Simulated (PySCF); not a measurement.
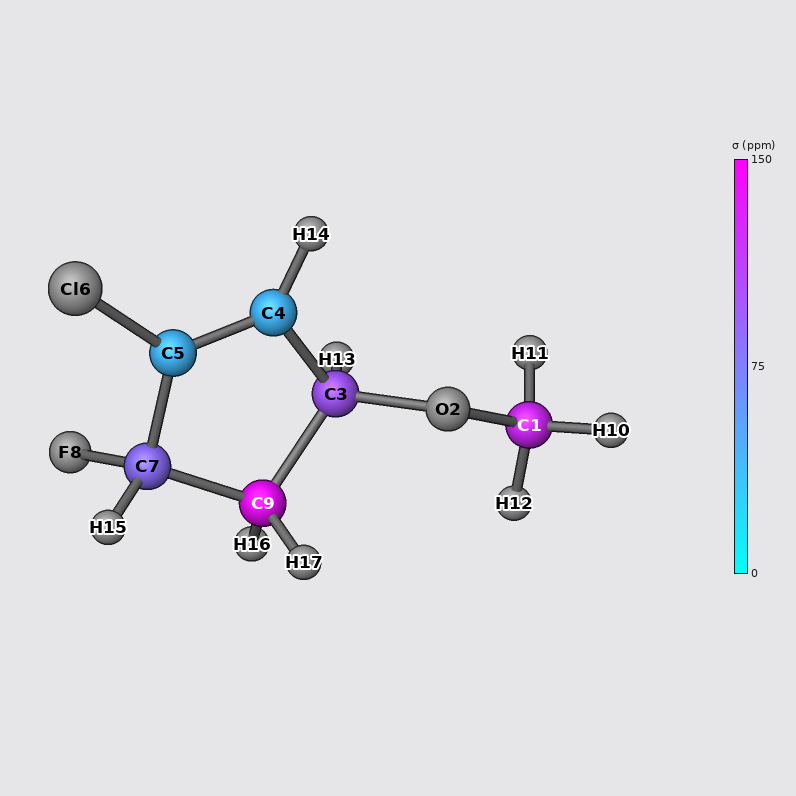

Atoms are coloured by their isotropic NMR shieldings (C only, the others grey). Geometry: an image of a reaction path computed with GFN2-xTB, not a minimum. Level of theory: GIAO PBE0/pcSseg-1 NMR shielding, non-relativistic, gas phase (PySCF 2.14.0).

Which C atom is the most shielded (lowest chemical shift)?

C9 (142.3 ppm).

Which C atom is the least shielded (highest chemical shift)?

C4 (40.0 ppm).

How wide is the range of C shifts?

102.3 ppm.

Give the isotropic NMR shieldings of the C atoms atom by atom.

| atom | σ (ppm) |
| --- | --- |
| C1 | 125.8 |
| C3 | 98.1 |
| C4 | 40.0 |
| C5 | 40.2 |
| C7 | 84.3 |
| C9 | 142.3 |

The PBE0/pcSseg-1 NMR shielding run behind this (17 atoms in its input) took 30 s of wall time on one thread of Intel Xeon at 2.6 GHz, with a peak memory of 0.91 GiB. The host was shared with other jobs.
